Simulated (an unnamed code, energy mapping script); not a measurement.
**CrTe in the zinc-blende structure: exchange couplings from total energies (isotropic strain to volume × 1.1)**

Aim: the exchange couplings of CrTe in the zinc-blende structure from the energies of a few collinear orders, and the ordering temperature that they give.

Program: the unnamed code. Level of theory: PBE with U = 2.45 eV on Cr d, ortho-atomic projectors; plane waves, U on orthogonalised atomic orbitals unless named otherwise, collinear spin, no spin–orbit coupling. Results are calculated unless marked as measured.

### Step 1. Set-up

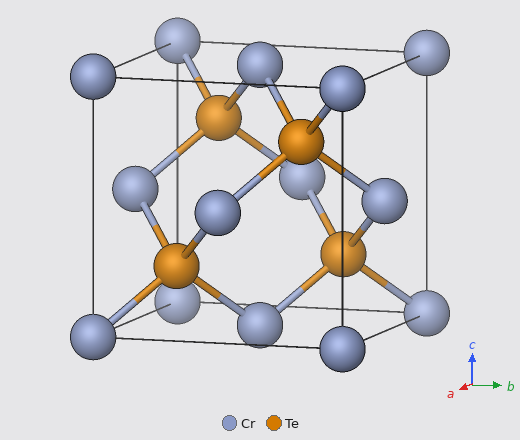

Start, viewed slightly off an axis; chromium light blue, tellurium orange. This picture shows the conventional cell, with its axes. Bonds to atoms that aren't drawn are left out. Some periodic images of atoms are drawn too.

As a file:

```cif
data_structure
_symmetry_space_group_name_H-M 'F-43m'
_symmetry_Int_Tables_number 216
_cell_length_a 6.5979
_cell_length_b 6.5979
_cell_length_c 6.5979
_cell_angle_alpha 90.000
_cell_angle_beta 90.000
_cell_angle_gamma 90.000
_cell_volume 287.23
loop_
_atom_site_label
_atom_site_type_symbol
_atom_site_symmetry_multiplicity
_atom_site_Wyckoff_symbol
_atom_site_fract_x
_atom_site_fract_y
_atom_site_fract_z
_atom_site_occupancy
Cr1 Cr 4 a 0.00000 0.00000 0.00000 1
Te1 Te 4 d 0.25000 0.25000 0.75000 1
```

This cell was built for the study (zincblende prototype, lattice guessed from radii), not taken from an experiment; the compound need not form in this structure.

The parent cell was relaxed beforehand in the unnamed code under PBE with U = 4.02 eV on Cr d, ortho-atomic projectors, from parallel moments.

This cell differs from the relaxed one by: isotropic strain to volume × 1.1. Atoms follow the cell and are not relaxed.

The U corrects the self-interaction that lets semilocal functionals spread d and f electrons too far. Its value here is typed, not computed.

### Step 2. One set of occupation matrices for all orders

A corrected shell can settle in several orbital fillings. One parallel run, with an occupation width a fifth wider than the orders use, therefore is to supply the occupation matrices. All orders start from them.

Input file input.yaml:

```yaml
crystal:
  lattice:
    - [0.0, 3.2989636916, 3.2989636916]
    - [3.2989636916, 0.0, 3.2989636916]
    - [3.2989636916, 3.2989636916, 0.0]
  atoms:
    - { symbol: Cr, position: [0.0, 0.0, 0.0], spin: 3.0 }
    - { symbol: Te, position: [0.25, 0.25, 0.25] }
magnetization:
  spin_polarized: true
kpoints:
  mp_grid: { grid: [10, 10, 10] }
hamiltonian:
  xc: pbe
  hubbard:
    sites: [{ species: Cr, l: d, u_eff: 2.45 }]
    projectors: ortho-atomic
scf:
  occupations: { method: fermi_dirac, width: 0.036 }
output:
  eigenvalues: true
```

On the command line:

```bash
dft run input.yaml --threads 4 --pin off --max-ram 8192MiB --backend cpu --events-out ev --progress --plain --runs-dir out
```

Numbers of over 12 decimals in the logs are rounded to 6 here.

The program printed:

```text
Engine: dft, aarch64-unknown-linux-gnu
Pseudopotentials: kind: paw
Pseudopotential: Cr, paw, valence charge 14, recommended cutoff 420 eV (normal), Cr.paw
Pseudopotential: Te, paw, valence charge 16, recommended cutoff 420 eV (normal), Te.paw
Functional definition: PBE
  parameter kappa = 0.804
  parameter beta = 0.066725
  exchange = pbe_x(kappa = kappa, mu = beta*pi^2/3)
  correlation = pbe_c(beta = beta)
Crystal: 2 atoms, lattice volume = 71.806 Å³
Basis set: ecut = 420 eV, 1411 PW (Γ)
Bands: 21, of which v1, the nominal top of the filled ones, is band 15 counted from 1 (14 counted from 0)
Symmetry: 24 space group operations
Space group: F-43m (ITA 216), of the structure as read, at distance tolerance 4.2e-5 Å
Magnetic group: BNS 216.74 (UNI 1576), of the structure as read, at distance tolerance 4.2e-5 Å
k-points: 47 of 1000 (time reversal used)
Non-local potential: Cr, projectors of the file, l = 0: 3, l = 1: 2, l = 2: 3, l = 3: 1
Non-local potential: Te, projectors of the file, l = 0: 2, l = 1: 2, l = 2: 2, l = 3: 2
PAW form: soft (Blöchl's): semilocal exchange-correlation on the pseudo side does not see the compensation charge
PAW one-centre angular grid: Cr, 590 points (default); XC on 64 Gauss nodes
PAW one-centre angular grid: Te, 590 points (default); XC on 64 Gauss nodes
Initial density: superposition of atomic densities (chi_scale 0.1, normalization cell)
Starting moments: Σ|m| = 3 μB on 1 of 2 sites
Initial wavefunctions: pseudopotential atomic-orbital guess
Functional: x = pbe(κ = 0.804, μ = 0.219515), c = pbe(β = 0.066725)
SCF iter   1: F=—  HF=-10356.156805 eV  |F-HF|=—  |Δ(HF+E_count)|=         —  Δρ=4.18e-2 (↑2.32e-2 ↓4.18e-2)  dr2=3.39e0  dr2_m=2.28e-1  M=4.000 μB ∫|m|=4.176 μB  β_m=1.00  ethr=3.10e-3  ⟨swp⟩=5.9  Hψ=9559  notcnv=0
preconditioner: auto → Kerker (q_TF=auto, 2.359 Å⁻¹)  [metal: Δε(μ)=0.034 eV  Ē_g=7.392 eV  σ=0.036 eV  W_gap=0.23  n_scr=14 (ndim 8)  ℏωp=15.2 eV  f_vac=0.103  D(μ)=2.25/eV (n_scr^D=14)]
spin=Collinear: Kerker preconditioning applied to the charge; magnetization (m = ρ↑ − ρ↓) channel mixes plain (no charge-response kernel on spin).
SCF iter   2: F=—  HF=-10356.156705 eV  |F-HF|=—  |Δ(HF+E_count)|=   9.96e-5  Δρ=2.02e-2 (↑9.78e-3 ↓2.02e-2)  dr2=5.01e-1  dr2_m=1.01e-1  M=4.000 μB ∫|m|=4.545 μB  β_m=1.00  ethr=3.10e-3  ⟨swp⟩=2.7  Hψ=4065  notcnv=0  defer=85
SCF iter   3: F=—  HF=-10356.175038 eV  |F-HF|=—  |Δ(HF+E_count)|=   1.83e-2  Δρ=1.03e-2 (↑1.03e-2 ↓7.24e-3)  dr2=8.88e-2  dr2_m=2.66e-2  M=4.000 μB ∫|m|=4.731 μB  β_m=1.00  ethr=1.67e-3  ⟨swp⟩=2.0  Hψ=2719  notcnv=0  defer=88
[...]
Mixer restart at iter 12: flushing history
spin-set hold released at iteration 12 (settled: charge residual and site-moment steps within their bounds): the magnetisation degrees of freedom join the quasi-Newton model from the next iteration; the mixer history was flushed
SCF iter  13: F=—  HF=-10356.416451 eV  |F-HF|=—  |Δ(HF+E_count)|=   4.55e-4  Δρ=1.39e-4 (↑1.39e-4 ↓3.67e-5)  dr2=1.29e-5  dr2_m=4.87e-6  M=4.000 μB ∫|m|=4.865 μB  β_m=0.65  ethr=1.32e-8  ⟨swp⟩=2.3  Hψ=3131  notcnv=0  defer=88
SCF iter  14: F=—  HF=-10356.416907 eV  |F-HF|=—  |Δ(HF+E_count)|=   4.56e-4  Δρ=3.63e-5 (↑3.18e-5 ↓3.63e-5)  dr2=1.22e-6  dr2_m=7.83e-8  M=4.000 μB ∫|m|=4.868 μB  β_m=0.65  ethr=1.32e-8  ⟨swp⟩=2.5  Hψ=3366  notcnv=0  defer=88
SCF iter  15: F=—  HF=-10356.416908 eV  |F-HF|=—  |Δ(HF+E_count)|=   5.32e-7  Δρ=3.18e-5 (↑3.18e-5 ↓1.27e-5)  dr2=8.69e-7  dr2_m=2.72e-7  M=4.000 μB ∫|m|=4.868 μB  β_m=0.65  ethr=4.05e-9  ⟨swp⟩=2.1  Hψ=3297  notcnv=0  defer=88
SCF iter  16: F=-10356.416908 eV  HF=-10356.416907 eV  |F-HF|=1.76e-8  |Δ(HF+E_count)|=   2.51e-8  Δρ=7.26e-6 (↑6.13e-6 ↓7.26e-6)  dr2=5.86e-8  dr2_m=1.81e-8  M=4.000 μB ∫|m|=4.868 μB  ethr=3.33e-10  ⟨swp⟩=4.5  Hψ=5739  notcnv=0
SCF 1 converged in 16 iterations: F = -10356.416908 eV  dr2 = 5.86e-8
[...]
SCF converged after 16 iterations
Magnetization: 4.0000 μB (17.0000 up, 13.0000 down)
Absolute magnetization: 4.8711 μB (∫|ρ↑−ρ↓|, with the PAW one-centre terms)
Spin contamination: 0.3294 ħ² per cell (⟨S²⟩ above its minimum at these occupations)
Per-site moments (μB) at R_I (Å): [(3.984336, 1.178507), (-0.313534, 1.178507)]
Free energy (F): -10356.416908 eV
Harris-Foulkes:  -10356.416907 eV  (|F-HF|=1.76e-8)
Internal energy: -10356.411554 eV  (E = F + TS)
E sigma→0 (E₀):  -10356.414231 eV
Entropy (-TS):   -0.005353 eV (-2.677 meV/atom)
Fermi energy:    5.387656 eV
--- Per-component energies (eV) ---
  E_band       = -627.711643
  E_kinetic    = 519.537280
  E_local      = -3738.874197  (includes V_loc(G=0)·N_el)
  E_nonlocal   = -222.855339
  E_hartree    = 1862.667701
  E_xc         = -259.589672
  E_vxc        = -276.305486  (∫ρ·V_xc dr)
  E_hubbard    = 0.687077  (on-site DFT+U / exact-exchange correction)
  E_vhub       = -4.516246  (the Hubbard potential's part of the band-sum identity)
  E_paw        = -5864.534840  (= ΣΔE_a)
  E_vpaw       = -630.024590  (= ΣTr[D̂ρ^β])
  E_aug_tail   = 0.000185  (compensation charges beyond the density's cutoff)
  E_ewald      = -2653.449750
  E_smearing   = -0.005353  (= −TS)
  E_closure    = 0.000000  (closes the sum)
  Σ components = -10356.416908   (vs F -10356.416908, Δ=0.00e0)
--- Band table (eV; the first three rows and the last of 94) ---
  k-point 0 ↑: bands = [... 11 lower, 2.6666, 2.6666, 3.5972, 3.5972, 6.8384, 6.8384, 6.8384, 7.0116, ... 2 higher]
  k-point 1 ↑: bands = [... 11 lower, 2.6824, 2.6824, 3.5955, 3.5955, 6.1230, 6.7378, 6.7378, 7.6493, ... 2 higher]
  k-point 2 ↑: bands = [... 11 lower, 2.7194, 2.7194, 3.6012, 3.6012, 5.3425, 6.4924, 6.4924, 8.1313, ... 2 higher]
  k-point 46 ↓: bands = [... 11 lower, 3.1408, 3.5438, 8.3011, 8.9800, 9.4608, 9.5448, 9.9226, 11.3817, ... 2 higher]
Occupation matrices written to <dir>
```

Wall time 6 s (4 threads of Arm Neoverse V2, shared host); peak memory 0.48 GiB.

Numbers from this step:

```
final state                       : ferromagnetic
electrons in the corrected shells : 4.809 e
largest moment                    : 3.984 μB
```

### Step 3. Run 1 (parallel; cell A, 4 atoms)

Each cell gets its own parallel run on the same mesh, so that most of the mesh error cancels in the differences.

Input file input.yaml:

```yaml
crystal:
  lattice:
    - [0.0, -3.2989636916, -3.2989636916]
    - [-3.2989636916, 0.0, -3.2989636916]
    - [3.2989636916, 3.2989636916, -6.5979273832]
  atoms:
    - { symbol: Cr, position: [0.5, 0.5, 0.5], spin: 3.0 }
    - { symbol: Cr, position: [0.0, 0.0, 0.0], spin: 3.0 }
    - { symbol: Te, position: [0.125, 0.125, 0.625] }
    - { symbol: Te, position: [0.625, 0.625, 0.125] }
magnetization:
  spin_polarized: true
kpoints:
  mp_grid: { grid: [9, 9, 9] }
hamiltonian:
  xc: pbe
  hubbard:
    sites:
      - { species: Cr, l: d, u_eff: 2.45 }
      - { site: 0, l: d, u_eff: 2.45, starting_ns: [{ spin: up, occupation_matrix: cr1_major }, { spin: down, occupation_matrix: cr1_minor }] }
      - { site: 1, l: d, u_eff: 2.45, starting_ns: [{ spin: up, occupation_matrix: cr1_major }, { spin: down, occupation_matrix: cr1_minor }] }
    projectors: ortho-atomic
    occupation_matrices:
      cr1_major:
        matrix:
          - [0.974, 0.0, 0.0, 0.0, 0.0]
          - [0.0, 0.883, 0.0, 0.0, 0.0]
          - [0.0, 0.0, 0.883, 0.0, 0.0]
          - [0.0, 0.0, 0.0, 0.974, 0.0]
          - [0.0, 0.0, 0.0, 0.0, 0.883]
      cr1_minor:
        matrix:
          - [0.021, 0.0, 0.0, 0.0, 0.0]
          - [0.0, 0.056, 0.0, 0.0, 0.0]
          - [0.0, 0.0, 0.056, 0.0, 0.0]
          - [0.0, 0.0, 0.0, 0.021, 0.0]
          - [0.0, 0.0, 0.0, 0.0, 0.056]
scf:
  occupations: { method: fermi_dirac, width: 0.03 }
output:
  eigenvalues: true
```

The program printed:

```text
[...]
Crystal: 4 atoms, lattice volume = 143.613 Å³
Basis set: ecut = 420 eV, 2815 PW (Γ)
Bands: 40, of which v1, the nominal top of the filled ones, is band 30 counted from 1 (29 counted from 0)
Symmetry: 12 space group operations
[...]
k-points: 85 of 729 (time reversal used)
[...]
Starting moments: Σ|m| = 6 μB on 2 of 4 sites
[...]
SCF iter   1: F=—  HF=-20712.649081 eV  |F-HF|=—  |Δ(HF+E_count)|=         —  Δρ=4.26e-2 (↑2.16e-2 ↓4.26e-2)  dr2=6.32e0  dr2_m=5.19e-1  M=8.000 μB ∫|m|=8.459 μB  β_m=1.00  ethr=3.10e-3  ⟨swp⟩=6.7  Hψ=27005  notcnv=0
[...]
SCF iter  16: F=-20712.831780 eV  HF=-20712.831780 eV  |F-HF|=1.90e-8  |Δ(HF+E_count)|=   9.70e-8  Δρ=3.38e-6 (↑3.38e-6 ↓2.87e-6)  dr2=4.67e-8  dr2_m=1.74e-9  M=8.000 μB ∫|m|=9.738 μB  ethr=1.67e-10  ⟨swp⟩=6.0  Hψ=20399  notcnv=0
SCF 1 converged in 16 iterations: F = -20712.831780 eV  dr2 = 4.67e-8
[...]
SCF converged after 16 iterations
Magnetization: 8.0000 μB (34.0000 up, 26.0000 down)
Absolute magnetization: 9.7441 μB (∫|ρ↑−ρ↓|, with the PAW one-centre terms)
[...]
Per-site moments (μB) at R_I (Å): [(3.984336, 1.178507), (3.984336, 1.178507), (-0.313451, 1.178507), (-0.313451, 1.178507)]
Free energy (F): -20712.831780 eV
[...]
Internal energy: -20712.824315 eV  (E = F + TS)
E sigma→0 (E₀):  -20712.828048 eV
Entropy (-TS):   -0.007465 eV (-1.866 meV/atom)
Fermi energy:    5.395293 eV
[...]
--- Specified on-site occupations, and those of the state reported ---
  electrons in the specified blocks: 9.6140 specified, 9.6169 found
  site 1 (l=d) ↑: largest change of an orbital's occupation 0.0009; electrons 4.5970 specified, 4.5974 found; spectral distance 0.0018
[...]
site 0 (l=d) ↓: largest change of an orbital's occupation 0.0003; electrons 0.2100 specified, 0.2111 found; spectral distance 0.0005
[...]
--- Band table (eV; the first three rows and the last of 170) ---
  k-point 0 ↑: bands = [... 26 lower, 3.5964, 3.5964, 3.7158, 3.7158, 4.0682, 5.8960, 5.8960, 6.8382, ... 6 higher]
  k-point 1 ↑: bands = [... 26 lower, 3.5956, 3.5956, 3.7064, 3.7064, 4.1173, 5.9239, 5.9239, 6.4767, ... 6 higher]
  k-point 2 ↑: bands = [... 26 lower, 3.5946, 3.5946, 3.6819, 3.6819, 4.2621, 6.0033, 6.0033, 6.0339, ... 6 higher]
  k-point 84 ↓: bands = [... 26 lower, 8.4779, 8.4864, 9.0310, 9.0347, 9.2575, 9.3052, 9.7149, 9.7289, ... 6 higher]
Occupation matrices written to <dir>
```

Elapsed: 41 s, on 4 threads; peak memory 1 GiB.

Spin moment in the sphere by atom:

```
atom  spin moment in the sphere (μB)
 Cr1                            3.98
 Cr2                            3.98
 Te3                           -0.31
 Te4                           -0.31
```

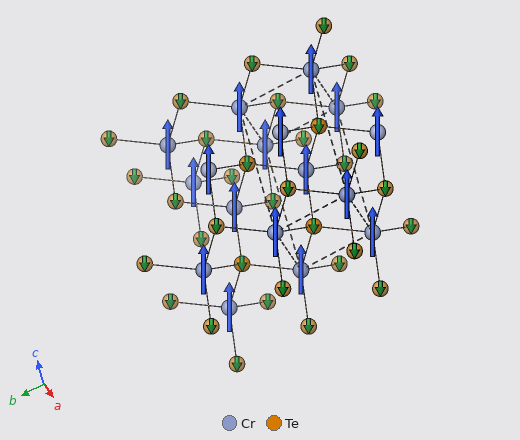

Spin moment in the sphere as arrows, the longest 3.98 μB. Up and down stand for the sign. Arrows give size and sign along the axis of quantisation, drawn up and down the page. Each arrow also spans its atom, so small moments look longer than they are. The two directions have two colours. 1×2×1 cells are drawn. Some periodic images of atoms are drawn too.

The run ends ferromagnetic.

### Step 4. Run 2 (compensated +−; cell A, 4 atoms)

This order reverses 6 of the 12 neighbours at 4.67 Å and 6 of the 6 neighbours at 6.60 Å, counted for an average magnetic atom.

Changes to input.yaml since step 3:

```diff
@@ -7,3 +7,3 @@
     - { symbol: Cr, position: [0.5, 0.5, 0.5], spin: 3.0 }
-    - { symbol: Cr, position: [0.0, 0.0, 0.0], spin: 3.0 }
+    - { symbol: Cr, position: [0.0, 0.0, 0.0], spin: -3.0 }
     - { symbol: Te, position: [0.125, 0.125, 0.625] }
@@ -20,3 +20,3 @@
       - { site: 0, l: d, u_eff: 2.45, starting_ns: [{ spin: up, occupation_matrix: cr1_major }, { spin: down, occupation_matrix: cr1_minor }] }
-      - { site: 1, l: d, u_eff: 2.45, starting_ns: [{ spin: up, occupation_matrix: cr1_major }, { spin: down, occupation_matrix: cr1_minor }] }
+      - { site: 1, l: d, u_eff: 2.45, starting_ns: [{ spin: up, occupation_matrix: cr1_minor }, { spin: down, occupation_matrix: cr1_major }] }
     projectors: ortho-atomic
```

The program printed:

```text
[...]
Crystal: 4 atoms, lattice volume = 143.613 Å³
Basis set: ecut = 420 eV, 2815 PW (Γ)
Bands: 40, of which v1, the nominal top of the filled ones, is band 30 counted from 1 (29 counted from 0)
Symmetry: 6 space group operations
[...]
k-points: 85 of 729 (time reversal used)
[...]
Starting moments: Σ|m| = 6 μB on 2 of 4 sites
Starting magnetic order: antiferromagnet; a translation exchanges its spin sublattices: spin-degenerate at every k-point
[...]
SCF iter   1: F=—  HF=-20712.387447 eV  |F-HF|=—  |Δ(HF+E_count)|=         —  Δρ=3.43e-2 (↑3.43e-2 ↓3.43e-2)  dr2=7.07e0  dr2_m=4.49e-1  M=0.000 μB ∫|m|=8.158 μB  β_m=1.00  ethr=3.10e-3  ⟨swp⟩=6.0  Hψ=13755  notcnv=0  defer=1
[...]
SCF iter  17: F=-20712.431534 eV  HF=-20712.431534 eV  |F-HF|=3.25e-8  |Δ(HF+E_count)|=   5.29e-8  Δρ=1.69e-6 (↑1.69e-6 ↓1.69e-6)  dr2=3.42e-8  dr2_m=6.96e-10  M=0.000 μB ∫|m|=9.450 μB  ethr=1.67e-10  ⟨swp⟩=8.2  Hψ=10407  notcnv=0
SCF 1 converged in 17 iterations: F = -20712.431534 eV  dr2 = 3.42e-8
[...]
SCF converged after 17 iterations
Magnetization: 0.0000 μB (30.0000 up, 30.0000 down)
Absolute magnetization: 9.4565 μB (∫|ρ↑−ρ↓|, with the PAW one-centre terms)
[...]
Per-site moments (μB) at R_I (Å): [(3.967342, 1.178507), (-3.967342, 1.178507), (-0.205528, 1.178507), (0.205528, 1.178507)]
Free energy (F): -20712.431534 eV
[...]
Internal energy: -20712.417523 eV  (E = F + TS)
E sigma→0 (E₀):  -20712.424529 eV
Entropy (-TS):   -0.014010 eV (-3.503 meV/atom)
Fermi energy:    5.271144 eV
[...]
--- Specified on-site occupations, and those of the state reported ---
  electrons in the specified blocks: 9.6140 specified, 9.5809 found
[...]
--- Band table (eV; the first three rows and the last of 170) ---
  k-point 0 ↑: bands = [... 26 lower, 4.3347, 4.3347, 5.6839, 6.2998, 6.2998, 7.3452, 8.7548, 9.2999, ... 6 higher]
  k-point 1 ↑: bands = [... 26 lower, 4.3325, 4.3325, 5.5882, 6.2967, 6.2967, 7.4655, 8.7785, 9.3067, ... 6 higher]
  k-point 2 ↑: bands = [... 26 lower, 4.3270, 4.3270, 5.3823, 6.2890, 6.2890, 7.7365, 8.8509, 9.3236, ... 6 higher]
  k-point 84 ↓: bands = [... 26 lower, 3.6683, 4.1426, 4.4954, 4.7252, 4.8266, 8.5347, 8.8743, 9.2297, ... 6 higher]
Occupation matrices written to <dir>
```

The job ended after 22 s (4 threads; peak memory 0.94 GiB).

Spin moment in the sphere by atom:

```
atom  spin moment in the sphere (μB)
 Cr1                            3.97
 Cr2                           -3.97
 Te3                           -0.21
 Te4                            0.21
```

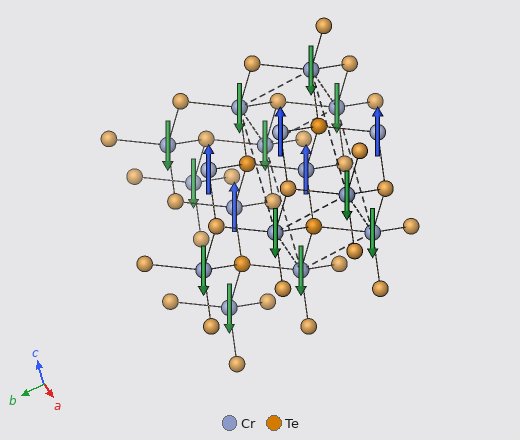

Spin moment in the sphere as arrows, the longest 3.97 μB. Up and down stand for the sign. Arrows give size and sign along the axis of quantisation, drawn up and down the page. The two directions have two colours. 1×2×1 cells are drawn. Some periodic images of atoms are drawn too.

The run ends antiferromagnetic, 201.76 meV a magnetic atom above the parallel order of its cell (energies taken at zero occupation width, not the printed F).

### Step 5. Order 3: parallel, cell B of 4 atoms

A new cell needs its own zero of energy.

This run holds the same structure in another cell (c 8.081 → 6.598 Å, α 73.2 → 90.0°, β 73.2 → 90.0°, γ 60.0 → 90.0°).

Input file input.yaml:

```yaml
crystal:
  lattice:
    - [0.0, -3.2989636916, -3.2989636916]
    - [0.0, 3.2989636916, -3.2989636916]
    - [6.5979273832, 0.0, 0.0]
  atoms:
    - { symbol: Cr, position: [0.5, 0.5, 0.5], spin: 3.0 }
    - { symbol: Cr, position: [0.0, 0.0, 0.0], spin: 3.0 }
    - { symbol: Te, position: [0.0, 0.5, 0.75] }
    - { symbol: Te, position: [0.5, 0.0, 0.25] }
magnetization:
  spin_polarized: true
kpoints:
  mp_grid: { grid: [8, 8, 6] }
hamiltonian:
  xc: pbe
  hubbard:
    sites:
      - { species: Cr, l: d, u_eff: 2.45 }
      - { site: 0, l: d, u_eff: 2.45, starting_ns: [{ spin: up, occupation_matrix: cr1_major }, { spin: down, occupation_matrix: cr1_minor }] }
      - { site: 1, l: d, u_eff: 2.45, starting_ns: [{ spin: up, occupation_matrix: cr1_major }, { spin: down, occupation_matrix: cr1_minor }] }
    projectors: ortho-atomic
    occupation_matrices:
      cr1_major:
        matrix:
          - [0.974, 0.0, 0.0, 0.0, 0.0]
          - [0.0, 0.883, 0.0, 0.0, 0.0]
          - [0.0, 0.0, 0.883, 0.0, 0.0]
          - [0.0, 0.0, 0.0, 0.974, 0.0]
          - [0.0, 0.0, 0.0, 0.0, 0.883]
      cr1_minor:
        matrix:
          - [0.021, 0.0, 0.0, 0.0, 0.0]
          - [0.0, 0.056, 0.0, 0.0, 0.0]
          - [0.0, 0.0, 0.056, 0.0, 0.0]
          - [0.0, 0.0, 0.0, 0.021, 0.0]
          - [0.0, 0.0, 0.0, 0.0, 0.056]
scf:
  occupations: { method: fermi_dirac, width: 0.03 }
output:
  eigenvalues: true
```

The program printed:

```text
[...]
Crystal: 4 atoms, lattice volume = 143.613 Å³
Basis set: ecut = 420 eV, 2799 PW (Γ)
Bands: 40, of which v1, the nominal top of the filled ones, is band 30 counted from 1 (29 counted from 0)
Symmetry: 16 space group operations
[...]
k-points: 60 of 384 (time reversal used)
[...]
Starting moments: Σ|m| = 6 μB on 2 of 4 sites
[...]
k-point 0 ↑: bands = [... 26 lower, 3.5997, 3.6012, 3.7216, 3.8770, 3.9349, 4.7155, 4.7155, 6.8385, ... 6 higher]
  k-point 1 ↑: bands = [... 26 lower, 3.5870, 3.6091, 3.6739, 3.7134, 4.2645, 4.8540, 4.8540, 6.2541, ... 6 higher]
  k-point 2 ↑: bands = [... 26 lower, 3.5576, 3.5622, 3.6310, 3.6912, 4.7162, 5.2111, 5.2111, 5.7057, ... 6 higher]
  k-point 59 ↓: bands = [... 26 lower, 8.3418, 8.3418, 9.0179, 9.0179, 9.4584, 9.4584, 9.5539, 9.5539, ... 6 higher]
Occupation matrices written to <dir>
[key lines of the parts left out:]
SCF converged after 16 iterations
Magnetization: 8.0000 μB (34.0000 up, 26.0000 down)
Free energy (F): -20712.830067 eV
Fermi energy:    5.390776 eV
```

It took 25 s on 4 threads; peak memory 0.82 GiB.

The run ends ferromagnetic. For each magnetic atom its energy differs from the parallel run of the first cell by 1.10 meV, an error that one common reference would have brought in.

[end of part 1 of 2]

[Logs and program files are shortened in this print: banners, set-up blocks, solver, clock and traceback lines can be left out without a mark of their own.]

[Logs are printed without paths, hosts, clocks, repeated set-up lines and the standing remarks that a program may print on its own settings, such as how far it seeks lower states.]

[Hosts, paths, dates, database ids (printed as entryN), source tags and the programs' standing remarks are cut or masked in the printed files.]

[Where a cell is said to come from a database of computed structures, the database is the Materials Project.]
